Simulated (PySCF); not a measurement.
**CH8F3NSi3: runs on many settings**

Aim: see how CH8F3NSi3 (`N[Si]([SiH3])([SiH3])C(F)(F)F`) answers to the choice of functional, basis, grid and SCF options.

Computed with PySCF 2.14.0, with density-fitted response routines of our own, on a single molecule, in the gas phase or a continuum. Atoms count from 0, in the outputs and in this text.

## 1. Starting geometry

16 atoms, charge 0, multiplicity 1; geometry from: GFN2-xTB.

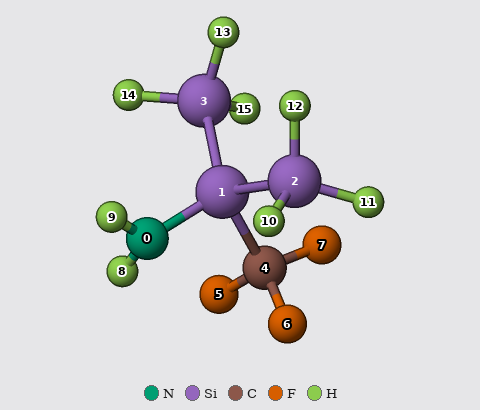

As it starts; nitrogen teal, silicon purple, carbon brown, fluorine orange, hydrogen green, atoms numbered.

## 2. Nuclear shieldings: PBE0/pcSseg-1

The job: settings as JSON, then the geometry in Å.

```
{"job": {"kind": "nmr", "xc": "PBE0", "basis": "pcSseg-1"}, "charge": 0, "multiplicity": 1}
N     -0.946457    -0.479337     1.598782
Si     0.021847    -0.024070     0.238432
Si     1.585229    -1.720655    -0.086172
Si     0.503758     2.260518     0.043349
C     -1.357073    -0.301703    -1.125006
F     -2.510281     0.348032    -0.841600
F     -1.697332    -1.594338    -1.306760
F     -0.972455     0.151796    -2.342520
H     -1.920380    -0.220489     1.645358
H     -0.554545    -0.509098     2.525305
H      1.376859    -2.888849     0.773288
H      1.648674    -2.193563    -1.469653
H      2.906692    -1.178110     0.255890
H      1.954122     2.457902     0.149631
H     -0.100107     3.031680     1.138845
H      0.053851     2.869228    -1.208581
```

With the program's defaults for keys left out, this is: GIAO PBE0/pcSseg-1 NMR shielding, non-relativistic, gas phase.

Command:

```
$ OMP_NUM_THREADS=1 python probes_run.py task.json out
```

This one command runs all jobs of the session in turn.

Log:

```text
coarse grid: 15240 points
cycle   1  E = -1264.6657794333  dE =  6.752e-01  |g| = 9.071e-01  |ddm| = 3.530e+00
cycle   2  E = -1264.4943293892  dE =  1.715e-01  |g| = 1.379e+00  |ddm| = 1.481e+00
cycle   3  E = -1264.8092495293  dE = -3.149e-01  |g| = 4.377e-02  |ddm| = 1.015e+00
cycle   4  E = -1264.8096276521  dE = -3.781e-04  |g| = 2.052e-02  |ddm| = 9.176e-02
cycle   5  E = -1264.8097100614  dE = -8.241e-05  |g| = 1.013e-02  |ddm| = 3.139e-02
cycle   6  E = -1264.8097251916  dE = -1.513e-05  |g| = 1.536e-03  |ddm| = 6.560e-03
cycle   7  E = -1264.8097257525  dE = -5.609e-07  |g| = 3.262e-04  |ddm| = 2.367e-03
final grid: 135768 points
cycle   8  E = -1264.8706915156  dE = -3.755e-05  |g| = 7.711e-03  |ddm| = 1.897e-02
cycle   9  E = -1264.8706795979  dE =  1.192e-05  |g| = 1.121e-02  |ddm| = 1.722e-02
cycle  10  E = -1264.8707027547  dE = -2.316e-05  |g| = 4.425e-04  |ddm| = 1.007e-02
cycle  11  E = -1264.8707027805  dE = -2.578e-08  |g| = 2.052e-04  |ddm| = 6.352e-04
cycle  12  E = -1264.8707027879  dE = -7.361e-09  |g| = 8.585e-05  |ddm| = 2.323e-04
cycle  13  E = -1264.8707027889  dE = -1.079e-09  |g| = 1.694e-05  |ddm| = 6.750e-05
cycle  14  E = -1264.8707027890  dE = -4.866e-11  |g| = 2.348e-06  |ddm| = 1.505e-05
converged SCF energy = -1264.8707027890

GIAO shielding tensors (ppm)
atom      isotropic    diamagn.    paramagn.     s11        s22        s33       span
  0 N      263.613     317.523     -53.910    226.990    247.612    316.238     89.249
  1 Si     365.841     879.531    -513.690    309.013    385.756    402.754     93.741
  2 Si     458.214     880.088    -421.874    422.567    472.756    479.318     56.751
  3 Si     460.043     880.490    -420.447    431.432    467.656    481.041     49.609
  4 C       44.039     251.781    -207.741     34.801     43.715     53.602     18.801
  5 F      249.365     474.938    -225.573    155.043    260.310    332.742    177.699
  6 F      244.958     474.371    -229.412    154.756    250.584    329.534    174.778
  7 F      242.878     475.788    -232.910    145.120    260.495    323.019    177.898
  8 H       31.340      31.454      -0.115     22.603     29.142     42.274     19.671
  9 H       31.984      31.224       0.760     24.039     28.244     43.668     19.629
 10 H       28.001      28.713      -0.711     24.611     25.901     33.493      8.882
 11 H       27.924      28.766      -0.842     24.164     26.701     32.907      8.743
 12 H       28.131      28.970      -0.839     24.568     26.312     33.514      8.946
 13 H       28.266      29.295      -1.029     24.794     26.469     33.536      8.743
 14 H       28.177      29.132      -0.955     25.035     26.069     33.427      8.392
 15 H       27.984      29.198      -1.214     24.081     27.066     32.806      8.725
```

Wall time 34 s (1 thread of Arm Neoverse V1, shared host); peak memory 0.88 GiB.

The references, computed at this level on geometries of the same kind, shield at (ppm): 1H TMS 31.72, 13C TMS 186.9, 29Si TMS 349.2, 19F CFCl3 170.9, 15N NH3 267.7. Their shielding less the atom's gives the shift. The references are single molecules in the gas phase, so shifts against H2O, NH3, PH3, H3PO4 or CFCl3 are not on the usual liquid scales and can be off by tens of ppm. Atoms listed in one row are averaged.

```
                       atoms                          environment  σ (ppm)  δ (ppm)  δ scaled to CDCl3
                          C4                           CF3 carbon     44.0    142.9              137.5
H10, H11, H12, H13, H14, H15   hydrogen on a silicon bonded to Si    28.08     3.64                  –
                      H8, H9  hydrogen on a nitrogen bonded to Si    31.66     0.06                  –
                          N0           nitrogen bonded to Si, 2 H    263.6      4.1                  –
                         Si1         silicon bonded to C, N, 2 Si    365.8    -16.7                  –
                    Si2, Si3            silicon bonded to Si, 3 H    459.1   -110.0                  –
                  F5, F6, F7              fluorine of a CF3 group    245.7    -74.8                  –
```

The scaled column applies a straight-line fit of computed shieldings to shifts measured in CDCl3; 19F shifts take a fit of their own (root-mean-square error 0.16 ppm for H, 1.9 ppm for C).

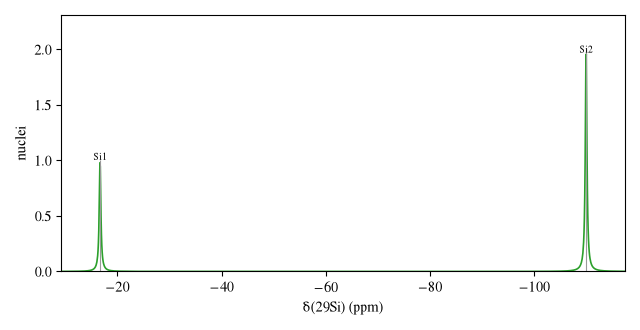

29Si lines at the computed shifts, without couplings. Lines are broadened to a width of 0.37 ppm (Lorentzian).

The run also stored atomic charges by several schemes (e):

| atoms | Mulliken | IAO | Hirshfeld | ESP fit |
| --- | --- | --- | --- | --- |
| N0 | -0.63 | -0.83 | -0.32 | -1.07 |
| Si1 | 0.38 | 0.59 | 0.24 | 0.40 |
| Si2, Si3 | 0.23 | 0.27 | 0.21 | 0.19 |
| C4 | 0.53 | 0.56 | 0.16 | 0.44 |
| F5, F6, F7 | -0.28 | -0.29 | -0.11 | -0.20 |

Hirshfeld charges:

N0 -0.32; Si1 0.24; Si2 0.22; Si3 0.20; C4 0.16; F5 -0.10; F6 -0.10; F7 -0.11; H8 0.12; H9 0.12; H10 -0.06; H11 -0.06; H12 -0.08; H13 -0.08; H14 -0.07; H15 -0.07

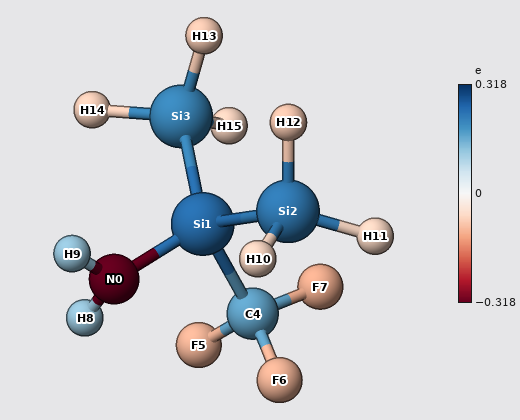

Hirshfeld charges, as colours on the atoms.

Mayer bond orders: N0–Si1 1.03, Si1–Si2 0.87, Si1–Si3 0.82, Si1–C4 0.78, C4–F5 0.95, C4–F6 0.96, C4–F7 0.96.

## 3. Ultraviolet spectrum: PBE0/def2-SVPD

The job, as its differences from that of step 2:

```diff
@@ -1,2 +1,2 @@
-{"job": {"kind": "nmr", "xc": "PBE0", "basis": "pcSseg-1"}, "charge": 0, "multiplicity": 1}
+{"job": {"kind": "uv", "xc": "PBE0", "basis": "def2-SVPD", "nstates": 6, "ntriplets": 2}, "charge": 0, "multiplicity": 1}
 N     -0.946457    -0.479337     1.598782
```

With the program's defaults for keys left out, this is: TDDFT PBE0/def2-SVPD, vertical, gas phase, core orbitals frozen in the response.

Log:

```text
coarse grid: 15240 points
cycle   1  E = -1264.1072694057  dE =  6.300e-01  |g| = 8.465e-01  |ddm| = 4.929e+00
cycle   2  E = -1263.9472201759  dE =  1.600e-01  |g| = 1.285e+00  |ddm| = 1.961e+00
cycle   3  E = -1264.2407361461  dE = -2.935e-01  |g| = 4.540e-02  |ddm| = 1.174e+00
cycle   4  E = -1264.2411784860  dE = -4.423e-04  |g| = 2.187e-02  |ddm| = 1.172e-01
cycle   5  E = -1264.2412894885  dE = -1.110e-04  |g| = 9.830e-03  |ddm| = 3.805e-02
cycle   6  E = -1264.2413062187  dE = -1.673e-05  |g| = 1.635e-03  |ddm| = 1.119e-02
cycle   7  E = -1264.2413069177  dE = -6.990e-07  |g| = 2.809e-04  |ddm| = 3.339e-03
final grid: 135768 points
cycle   8  E = -1264.3945469249  dE = -2.902e-05  |g| = 7.728e-03  |ddm| = 6.678e-02
cycle   9  E = -1264.3945332328  dE =  1.369e-05  |g| = 1.151e-02  |ddm| = 1.942e-02
cycle  10  E = -1264.3945587214  dE = -2.549e-05  |g| = 3.167e-04  |ddm| = 1.215e-02
cycle  11  E = -1264.3945587386  dE = -1.713e-08  |g| = 2.330e-04  |ddm| = 8.943e-04
cycle  12  E = -1264.3945587503  dE = -1.174e-08  |g| = 6.163e-05  |ddm| = 3.035e-04
cycle  13  E = -1264.3945587510  dE = -6.689e-10  |g| = 1.212e-05  |ddm| = 8.072e-05
converged SCF energy = -1264.3945587510

Static polarisability (au): isotropic 110.996, principal 97.779 105.731 129.478

Singlet excitations
state   eV       nm        f      main configurations
  1   4.7903    258.8   0.00848   H->L 0.98
  2   5.3836    230.3   0.08258   H->L+1 0.97
  3   6.4121    193.4   0.01625   H-1->L 0.86
  4   6.5474    189.4   0.03012   H->L+2 0.85
  5   6.6113    187.5   0.00565   H->L+3 0.89
  6   6.7958    182.4   0.01115   H-2->L 0.73, H-1->L+1 0.16

Triplet excitations (Tamm-Dancoff, eV): 4.3506 4.8122
```

It took 51 s on 1 thread of Arm Neoverse V1, shared host; peak memory 1 GiB.

Frontier orbitals and where they lie:

```
orbital     eV                         atoms
 HOMO−3  -9.97  Si2 26 %, H12 16 %, Si3 15 %
 HOMO−2  -9.34   N0 24 %, Si1 18 %, Si3 15 %
 HOMO−1  -8.87   Si1 23 %, Si2 19 %, C4 15 %
   HOMO  -7.39   N0 45 %, Si1 15 %, Si3 14 %
   LUMO  -1.28  Si1 31 %, Si2 18 %, Si3 17 %
 LUMO+1  -0.87  Si1 27 %, Si3 21 %, Si2 21 %
 LUMO+2   0.28  Si3 26 %, Si2 15 %, Si1 14 %
```

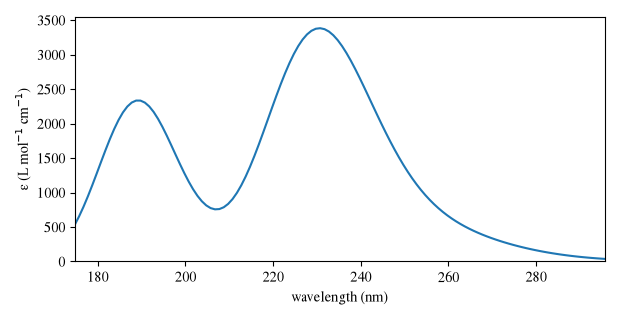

Absorption spectrum: each of the 6 states is a Gaussian band of 0.4 eV half-width at 1/e. Beyond the last state computed it falls off for lack of states.

Ground-state properties from the same run:

```
           property  computed
  dipole moment (D)      3.01
polarisability (Å³)     16.45
 HOMO–LUMO gap (eV)      6.11
      −ε(HOMO) (eV)      7.39
```

## 4. TDDFT and polarisability: revPBE/def2-SVPD in dichloromethane

The job, as its differences from that of step 3:

```diff
@@ -1,2 +1,2 @@
-{"job": {"kind": "uv", "xc": "PBE0", "basis": "def2-SVPD", "nstates": 6, "ntriplets": 2}, "charge": 0, "multiplicity": 1}
+{"job": {"kind": "uv", "xc": "revPBE", "basis": "def2-SVPD", "solvent": "dichloromethane", "nstates": 6, "ntriplets": 5, "tda": true, "grid": 4}, "charge": 0, "multiplicity": 1}
 N     -0.946457    -0.479337     1.598782
```

Method: TDA revPBE/def2-SVPD, vertical, IEF-PCM dichloromethane (non-equilibrium linear response), core orbitals frozen in the response.

Log:

```text
coarse grid: 15240 points
cycle   1  E = -1264.4903739112  dE =  6.099e-01  |g| = 8.731e-01  |ddm| = 5.166e+00
cycle   2  E = -1264.0320139839  dE =  4.584e-01  |g| = 1.769e+00  |ddm| = 3.312e+00
cycle   3  E = -1264.6302074662  dE = -5.982e-01  |g| = 1.007e-01  |ddm| = 2.488e+00
cycle   4  E = -1264.6318121135  dE = -1.605e-03  |g| = 8.282e-02  |ddm| = 3.439e-01
cycle   5  E = -1264.6332370608  dE = -1.425e-03  |g| = 1.594e-02  |ddm| = 1.277e-01
cycle   6  E = -1264.6332899091  dE = -5.285e-05  |g| = 4.125e-03  |ddm| = 3.279e-02
cycle   7  E = -1264.6332941777  dE = -4.269e-06  |g| = 1.147e-03  |ddm| = 7.077e-03
final grid: 355416 points
cycle   8  E = -1264.8446399088  dE = -5.131e-05  |g| = 1.006e-02  |ddm| = 1.066e-01
cycle   9  E = -1264.8445812278  dE =  5.868e-05  |g| = 1.952e-02  |ddm| = 3.985e-02
cycle  10  E = -1264.8446612893  dE = -8.006e-05  |g| = 1.185e-03  |ddm| = 2.890e-02
cycle  11  E = -1264.8446616019  dE = -3.127e-07  |g| = 4.548e-04  |ddm| = 2.391e-03
cycle  12  E = -1264.8446616422  dE = -4.027e-08  |g| = 1.427e-04  |ddm| = 6.311e-04
cycle  13  E = -1264.8446616457  dE = -3.532e-09  |g| = 2.380e-05  |ddm| = 1.517e-04
cycle  14  E = -1264.8446616458  dE = -9.868e-11  |g| = 8.726e-06  |ddm| = 5.123e-05
converged SCF energy = -1264.8446616458

Static polarisability (au): isotropic 152.662, principal 134.222 145.580 178.185

Singlet excitations
state   eV       nm        f      main configurations
  1   4.2871    289.2   0.00755   H->L 0.96
  2   4.6291    267.8   0.07304   H->L+1 0.94
  3   5.6499    219.4   0.02460   H->L+2 0.94
  4   5.7469    215.7   0.00667   H->L+3 0.98
  5   5.9499    208.4   0.02360   H-1->L 0.88
  6   6.1375    202.0   0.06977   H->L+4 0.83, H-2->L 0.13

Triplet excitations (Tamm-Dancoff, eV): 3.9382 4.2613 5.3514 5.4160 5.6561
```

Run time: 51 s. Hardware: 1 thread of Arm Neoverse V1, shared host; peak memory 0.92 GiB.

This run: HOMO -5.82 eV, LUMO -1.68 eV; lowest singlet 4.29 eV.

## 5. Shielding tensors: B3LYP/6-31G*

The job, as its differences from that of step 4:

```diff
@@ -1,2 +1,2 @@
-{"job": {"kind": "uv", "xc": "revPBE", "basis": "def2-SVPD", "solvent": "dichloromethane", "nstates": 6, "ntriplets": 5, "tda": true, "grid": 4}, "charge": 0, "multiplicity": 1}
+{"job": {"kind": "nmr", "xc": "B3LYP", "basis": "6-31G*", "pop": false, "gauge": [0, 0, 0], "scf": {"max_cycle": 68}}, "charge": 0, "multiplicity": 1}
 N     -0.946457    -0.479337     1.598782
```

With the program's defaults for keys left out, this is: common gauge origin B3LYP/6-31G* NMR shielding, non-relativistic, gas phase.

Log:

```text
final grid: 135768 points
cycle   1  E = -1265.4982124749  dE =  7.000e-01  |g| = 9.904e-01  |ddm| = 3.625e+00
cycle   2  E = -1265.2251923788  dE =  2.730e-01  |g| = 1.602e+00  |ddm| = 2.078e+00
cycle   3  E = -1265.6726613893  dE = -4.475e-01  |g| = 5.787e-02  |ddm| = 1.440e+00
cycle   4  E = -1265.6733676062  dE = -7.062e-04  |g| = 3.373e-02  |ddm| = 1.445e-01
cycle   5  E = -1265.6736215002  dE = -2.539e-04  |g| = 1.043e-02  |ddm| = 4.707e-02
cycle   6  E = -1265.6736396543  dE = -1.815e-05  |g| = 2.713e-03  |ddm| = 1.072e-02
cycle   7  E = -1265.6736413348  dE = -1.680e-06  |g| = 3.179e-04  |ddm| = 3.788e-03
cycle   8  E = -1265.6736413586  dE = -2.378e-08  |g| = 1.014e-04  |ddm| = 5.219e-04
cycle   9  E = -1265.6736413620  dE = -3.387e-09  |g| = 2.993e-05  |ddm| = 1.838e-04
cycle  10  E = -1265.6736413623  dE = -2.715e-10  |g| = 1.024e-05  |ddm| = 4.577e-05
converged SCF energy = -1265.6736413623

GIAO shielding tensors (ppm)
atom      isotropic    diamagn.    paramagn.     s11        s22        s33       span
  0 N      307.749     467.994    -160.245    295.470    300.165    327.614     32.144
  1 Si     518.191    1165.674    -647.483    468.156    510.628    575.789    107.633
  2 Si     528.721     977.450    -448.729    503.460    523.488    559.216     55.756
  3 Si     538.272     979.388    -441.116    507.637    542.648    564.532     56.896
  4 C      215.417     617.925    -402.507    190.870    218.924    236.459     45.589
  5 F      267.375     538.131    -270.755    146.920    227.471    427.735    280.815
  6 F      261.971     538.821    -276.850    141.843    223.157    420.911    279.068
  7 F      280.975     560.694    -279.719    151.033    247.821    444.071    293.038
  8 H       42.467      51.347      -8.880     -2.764     17.021    113.143    115.907
  9 H       30.584      20.561      10.024     -9.865     -0.924    102.542    112.407
 10 H       -9.139       2.091     -11.230    -81.798    -42.377     96.757    178.555
 11 H       13.990      35.684     -21.694    -66.835     -9.536    118.340    185.175
 12 H        9.540      27.724     -18.184    -73.740     -9.545    111.905    185.645
 13 H        8.498      26.475     -17.976    -73.682    -11.327    110.505    184.187
 14 H       -3.574       9.836     -13.411    -74.551    -34.080     97.908    172.459
 15 H       12.033      33.185     -21.152    -69.992    -10.313    116.403    186.394
```

Run time: 12 s. Hardware: 1 thread of Arm Neoverse V1, shared host; peak memory 0.73 GiB.

The run ended normally, but its values are not to be used for the molecule: a common gauge origin replaces GIAOs, so the shieldings depend on where the origin lies. Its shieldings differ from those of step 2 (PBE0/pcSseg-1) by up to 171 ppm (C4).

[end of part 1 of 2]
